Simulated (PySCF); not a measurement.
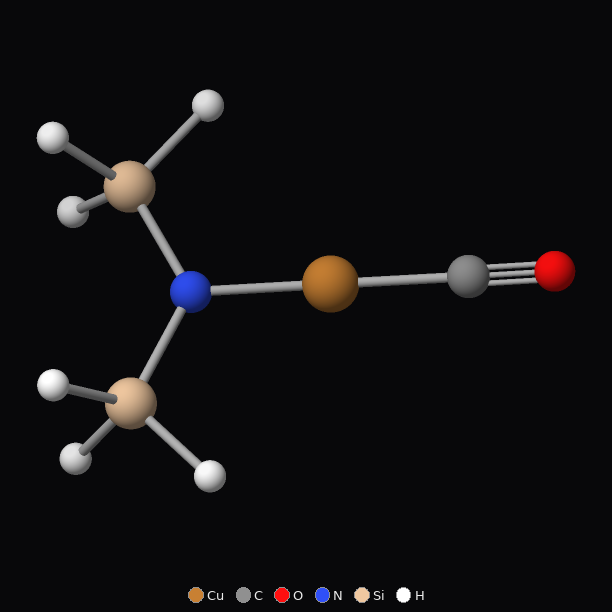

Charge 0, singlet. The geometry was computed by an optimisation with PBE0-D3(BJ)/def2-SVP. No frequency run is at hand to confirm it as a minimum. Level of theory: ωB97X-D/def2-SVPD, gas phase (PySCF 2.14.0). Excitations: vertical, linear response.

**Give the brightest of the 15 lowest singlets at this level.**

4.06 eV.

**What is the mean static polarisability?**

101.1 bohr³.

**What is the dipole moment?**

4.53 D.

**Estimate the LUMO energy (Kohn–Sham orbital).**

−0.86 eV.

Timing: the TDDFT wB97X-D/def2-SVPD run behind this (12 atoms in its input) took 2.5 min (wall time) on one thread of Arm Neoverse V1, with a peak memory of 1.1 GiB. The host was shared, so the time is rough.
